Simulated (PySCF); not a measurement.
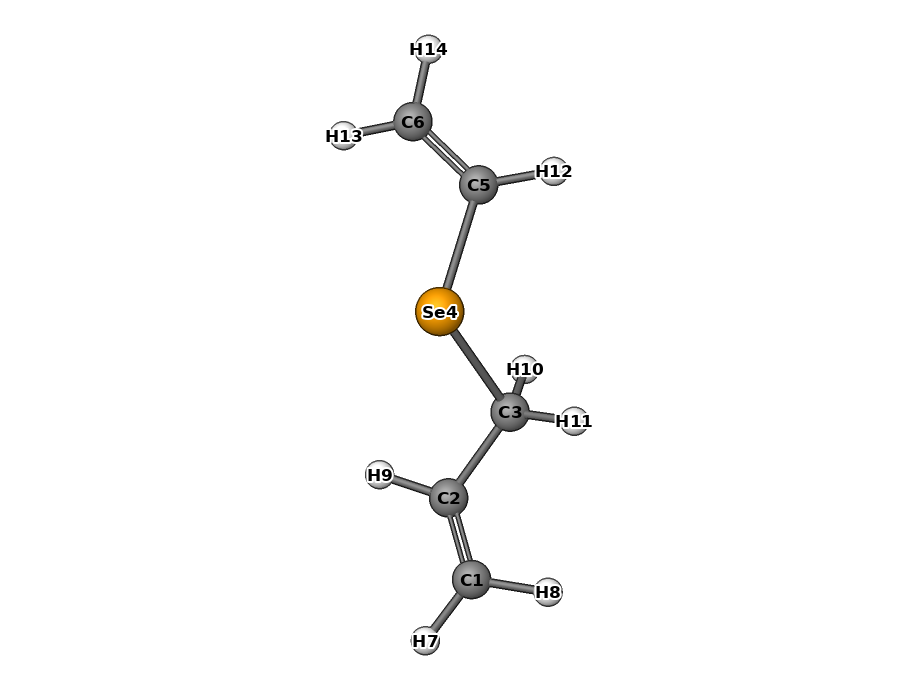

The questions are on isotropic NMR shieldings of the H atoms. Geometry: a frame of a GFN2-xTB molecular-dynamics simulation, not a minimum. Properties computed with GIAO PBE0/pcSseg-1 NMR shielding, non-relativistic, gas phase (PySCF 2.14.0).

Which H atom is the most shielded (lowest chemical shift)?

Answer. H10 (28.30 ppm).

Which H atom is the least shielded (highest chemical shift)?

Answer. H12 (23.99 ppm).

How wide is the range of H shifts?

Answer. 4.31 ppm.

Give the isotropic NMR shieldings of the H atoms atom by atom.

| atom | σ (ppm) |
| --- | --- |
| H7 | 25.79 |
| H8 | 25.07 |
| H9 | 25.24 |
| H10 | 28.30 |
| H11 | 27.81 |
| H12 | 23.99 |
| H13 | 26.85 |
| H14 | 25.84 |

Cost: the PBE0/pcSseg-1 NMR shielding run behind this (14 atoms in its input) took 44 s of wall time on one thread (processor not recorded).
